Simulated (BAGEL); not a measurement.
# BF2 (SMILES F[B]F) at ROHF/6-31G(d) (density fitting with qzvpp-jkfit, spherical functions)

Aim: the energy change on altering one bond length of BF2 at ROHF/6-31G* (density fitting with qzvpp-jkfit, spherical functions), from 2 runs. 

The results are computed with BAGEL 1.2.2.

13 further runs of the same task are left out: 13 set aside as unsound or not needed.

### Step 1. The system as given

The species is BF2 (3 atoms), meant as a doublet with charge 0. SMILES: `F[B]F`. The coordinates come from a PBE0-D4/def2-TZVP relaxation.

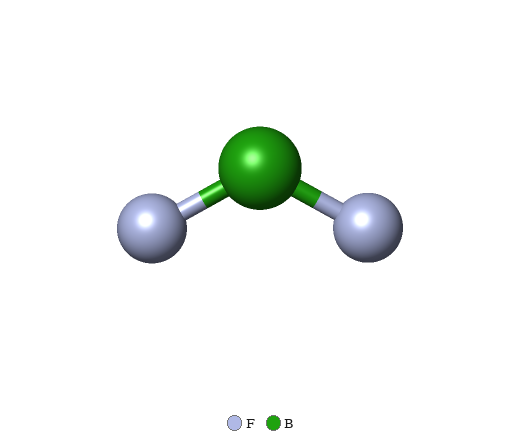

The structure, seen from a chosen angle (fluorine light blue, boron green).

### Step 2. The energy at ROHF/6-31G(d) (density fitting with qzvpp-jkfit, spherical functions)

Contents of calc.json:

```json
{ "bagel": [

{
  "title": "molecule",
  "basis": "6-31gs.json",
  "df_basis": "qzvpp-jkfit",
  "angstrom": true,
  "geometry": [
    { "atom": "F", "xyz": [       0.513100,      -1.044300,       0.160000 ] },
    { "atom": "B", "xyz": [       0.279000,       0.240500,       0.181300 ] },
    { "atom": "F", "xyz": [      -0.802900,       0.738900,      -0.354600 ] }
  ]
},

{
  "title": "rohf",
  "charge": 0,
  "nopen": 1
},

{
  "title": "print",
  "file": "orbitals.molden",
  "orbitals": true
}

]}
```

The basis set 6-31G* is read from a file made from the Basis Set Exchange's data (not shown).

Started as:

```console
BAGEL_NUM_THREADS=1 BAGEL calc.json > calc.out
```

Output:

```text
* using 1 threads per process

  ===============================================================
  ===============================================================

  *** Geometry ***

  { "atom" : "F", "xyz" : [      0.969618,     -1.973441,      0.302356 ] },
  { "atom" : "B", "xyz" : [      0.527234,      0.454479,      0.342607 ] },
  { "atom" : "F", "xyz" : [     -1.517261,      1.396319,     -0.670097 ] },

  Number of auxiliary basis functions:      229

  Since a DF basis is specified, we compute 2- and 3-index integrals:
    o Being stored without compression. Storage requirement is 0.003 GB

  Number of basis functions:       42
  Number of electrons      :       23

    * METHOD: MOLECULE                             0.04

  *** Open-shell HF ***

  === Nuclear Repulsion ===
    55.3022842978

      * DIIS with orbital gradients will be used.

  === ROHF iteration (6-31gs.json) ===
      0       -223.43842407          0.06950976           0.01
      1       -223.54955187          0.04593739           0.01
      2       -223.58826562          0.02706734           0.01
      3       -223.60942039          0.00166710           0.01
      4       -223.60987727          0.00032264           0.01
      5       -223.60995019          0.00009041           0.01
      6       -223.60995848          0.00001592           0.01
      7       -223.60996109          0.00000400           0.01
      8       -223.60996129          0.00000085           0.01
      9       -223.60996136          0.00000036           0.01
     10       -223.60996136          0.00000009           0.01
     11       -223.60996136          0.00000002           0.01
     12       -223.60996136          0.00000001           0.01
    * SCF iteration converged.

    * S^2 (ROHF) is 0.7500

    * Permanent dipole moment:
           (   -0.178920,    -0.165846,    -0.117578) a.u.

    * METHOD: ROHF                                 0.17

    * METHOD: PRINT                                0.01

  ===============================================================
```

Run time: 0.73 s. Hardware: 1 thread of AMD EPYC 9R14 (Zen 4), shared host; peak memory 0.08 GiB.

### Step 3. The distorted shape, same level

Contents of job.json:

```json
{ "bagel": [

{
  "title": "molecule",
  "basis": "6-31gs.json",
  "df_basis": "qzvpp-jkfit",
  "angstrom": "true",
  "geometry": [
    { "atom": "F", "xyz": [    0.583336,   -1.429774,    0.153609 ] },
    { "atom": "B", "xyz": [    0.279000,    0.240500,    0.181300 ] },
    { "atom": "F", "xyz": [   -0.802900,    0.738900,   -0.354600 ] }
  ]
},
{
  "title": "rohf",
  "nopen": 1
},
{
  "title": "print",
  "file": "orbitals.molden",
  "orbitals": "true"
}

]}
```

The basis set 6-31G* is read from a file made from the Basis Set Exchange's data (not shown).

Started as:

```console
BAGEL_NUM_THREADS=1 BAGEL job.json > job.out
```

Output:

```text
* using 1 threads per process

  ===============================================================
  ===============================================================

  *** Geometry ***

  { "atom" : "F", "xyz" : [      1.102345,     -2.701881,      0.290279 ] },
  { "atom" : "B", "xyz" : [      0.527234,      0.454479,      0.342607 ] },
  { "atom" : "F", "xyz" : [     -1.517261,      1.396319,     -0.670097 ] },

  Number of auxiliary basis functions:      229

  Since a DF basis is specified, we compute 2- and 3-index integrals:
    o Being stored without compression. Storage requirement is 0.003 GB

  Number of basis functions:       42
  Number of electrons      :       23

    * METHOD: MOLECULE                             0.04

  *** Open-shell HF ***

  === Nuclear Repulsion ===
    48.5930302456

      * DIIS with orbital gradients will be used.

  === ROHF iteration (6-31gs.json) ===
      0       -223.30565181          0.07662516           0.01
      1       -223.42180568          0.06024799           0.01
      2       -223.48370627          0.04054163           0.01
      3       -223.53712419          0.00267029           0.02
      4       -223.53848045          0.00140666           0.02
      5       -223.53892452          0.00055213           0.02
      6       -223.53902734          0.00015884           0.02
      7       -223.53906038          0.00004530           0.01
      8       -223.53906777          0.00001208           0.01
      9       -223.53906877          0.00000520           0.01
     10       -223.53906894          0.00000202           0.01
     11       -223.53906887          0.00000061           0.01
     12       -223.53906888          0.00000032           0.02
     13       -223.53906888          0.00000015           0.01
     14       -223.53906888          0.00000006           0.01
     15       -223.53906889          0.00000002           0.01
     16       -223.53906889          0.00000001           0.01
     17       -223.53906889          0.00000000           0.01
    * SCF iteration converged.

    * S^2 (ROHF) is 0.7500

    * Permanent dipole moment:
           (    0.024203,    -0.960602,    -0.098737) a.u.

    * METHOD: ROHF                                 0.28

    * METHOD: PRINT                                0.01

  ===============================================================
```

It took 0.85 s on 1 thread of AMD EPYC 9R14 (Zen 4), shared host; peak memory 0.08 GiB.

### Step 4. What came out

At ROHF/6-31G* (density fitting with qzvpp-jkfit, spherical functions):

| quantity | value |
| --- | --- |
| first shape: total energy | -223.60996 Eh |
| first shape: dipole moment | 0.69 D |
| first shape: ⟨S²⟩ | 0.750 |
| distorted shape: total energy | -223.53907 Eh |
| distorted shape: dipole moment | 2.46 D |
| distorted shape: ⟨S²⟩ | 0.750 |
| energy change with the F1–B2 bond stretched from 1.306 to 1.698 Å | 1.929 eV |

With the F1–B2 bond stretched from 1.306 to 1.698 Å the energy rises by 1.93 eV (186 kJ/mol). The first shape isn't relaxed at this level, so the change isn't measured from a minimum.
